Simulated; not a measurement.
**H₅NO₃Ti: density, localisation and related maps**

```xyz
10

Ti   -0.7203    0.0952   -0.0446
N     1.4066   -0.4382   -0.1195
O    -1.3945   -0.9711   -1.0373
H     1.5434   -1.2361   -0.7405
O    -0.6991    1.8119   -0.6786
O    -1.1121   -0.1618    1.7246
H     1.9701    0.3372   -0.4695
H     1.7573   -0.6908    0.8051
H    -1.0674    2.1023   -1.5172
H    -1.6841   -0.8484    2.0775
```

All numbers below come from an electronic-structure code, RKS PBE0-D4/def2-SVP.

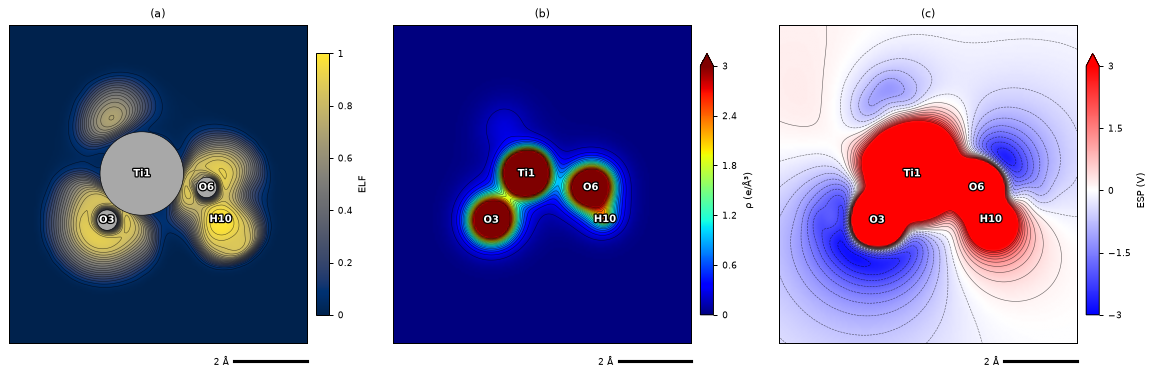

Figure 1. (a) electron localisation function; (b) total electron density; (c) molecular electrostatic potential on the plane of atoms Ti1, O6 and H10. Grey discs cover the atomic cores in the ELF map.

Question: What does the map show?

Answer: The plane passes through Ti, O and H nuclei.
Ti–O (1.61 Å): the density is about 1.9 e/Å³ at the midpoint; the ELF peaks at about 0.80 in the valence shell of O, 0.5 Å from its nucleus, and drops to about 0.40 between the two atoms.
O–H (0.96 Å): the density is about 3.6 e/Å³ at the midpoint; the ELF climbs to about 1 towards the hydrogen, as it does in any bond to H; a covalent bond by its length.
Ti–O (1.83 Å): ρ at the midpoint is about 0.93 e/Å³; the ELF peaks at about 0.85 in the valence shell of O, 0.6 Å from its nucleus, and drops to about 0.20 between the two atoms.
In this plane, outside the dense part of the molecule, the potential is most negative (−2.8 V) near O3.

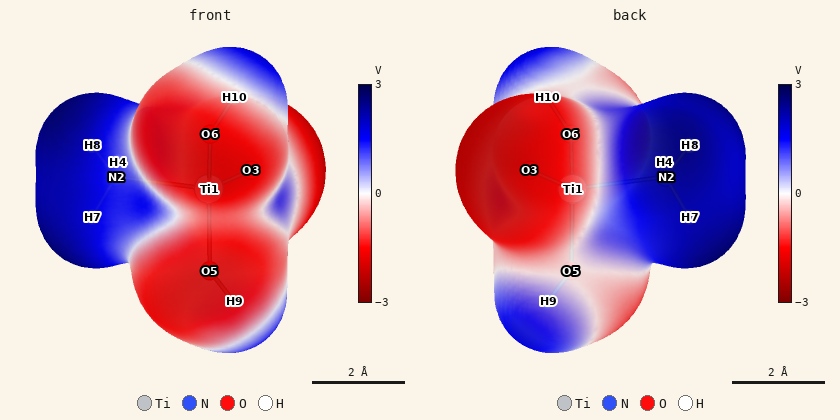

Figure 2. The molecular electrostatic potential painted on the density surface at 0.002 e/bohr³, seen from the front and from behind; red is negative and blue positive.

Question: Describe the electrostatic potential map.

Answer: The most negative region (about −2.3 V, or −53 kcal/mol for a unit charge) lies over O3, the most positive (about +2.6 V, or +60 kcal/mol for a unit charge) over H4, H7 and H8. O3 is a likely acceptor of a hydrogen bond.

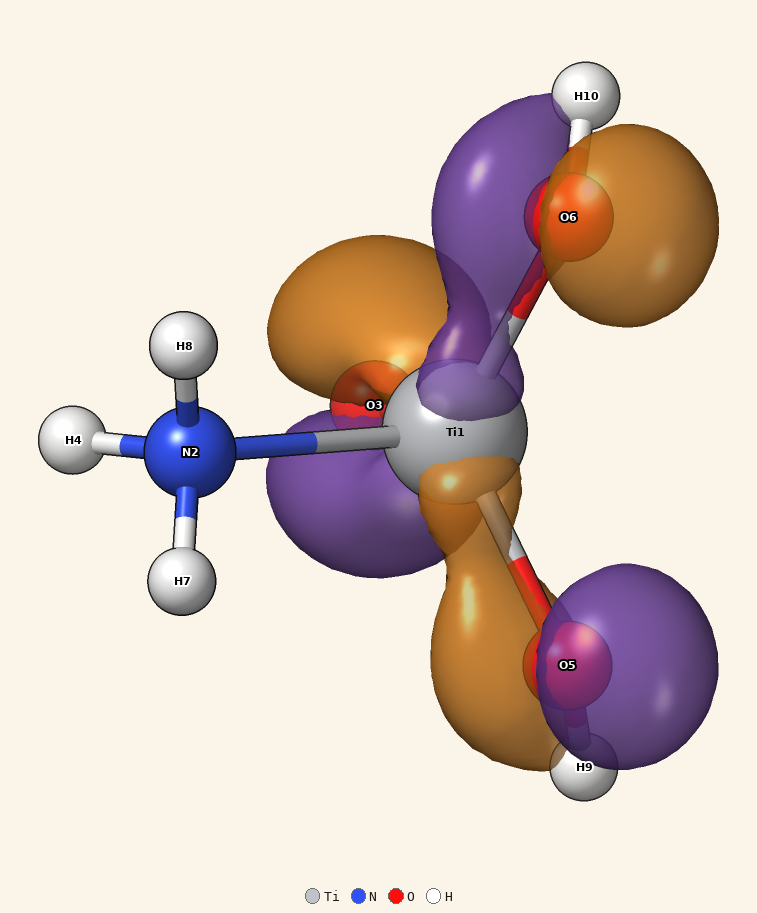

Figure 3. The HOMO−1 at ±0.15 Å⁻³ᐟ² (orange and purple are the two phases), seen at a tilt.

Question: Where does this orbital lie, and at what energy?

Answer: Its weight (Hirshfeld) is mainly on O3 (about 40 %), O5 (about 25 %), O6 (about 25 %) and Ti1 (about 15 %); largely a combination of lone pairs on O3, O5 and O6. Its energy is −7.81 eV.

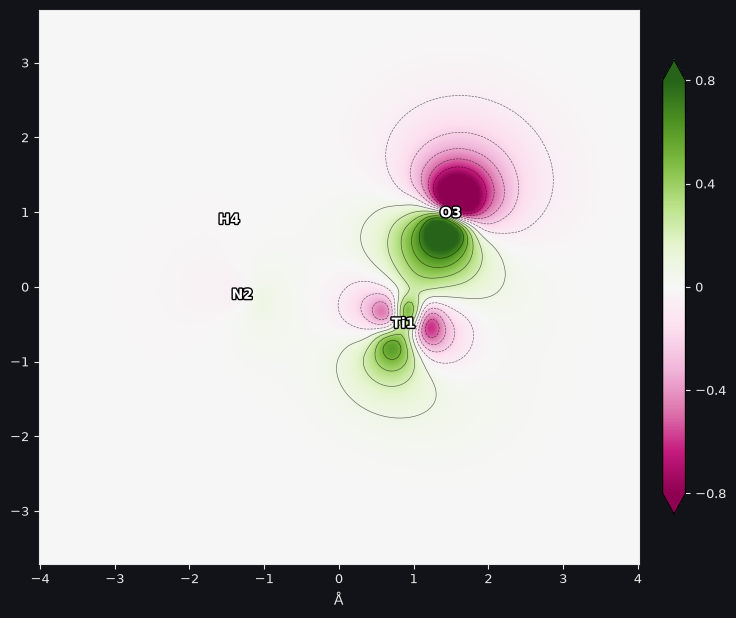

Figure 4. The HOMO on the plane of atoms Ti1, N2 and H4 (values in Å⁻³ᐟ²; the overall sign is arbitrary).

Question: What is the character of this orbital?

Answer: It lies mainly on O3 (about 55 %), Ti1 (about 15 %), O6 (about 15 %) and O5 (about 15 %); largely a combination of lone pairs on O3, O6 and O5. Its energy is −7.80 eV.

Timing: the PBE0-D4/def2-SVP relaxation behind this (10 atoms in its input) needed 24 s on 2 threads of Intel Xeon 6975P-C (Granite Rapids), with a peak memory of 0.29 GiB. The command was `dft run input.yaml --threads 2 --pin off --max-ram 3072MiB --backend cpu --events-out ev --progress --plain --runs-dir out`. The host was shared, and the program was a development build.
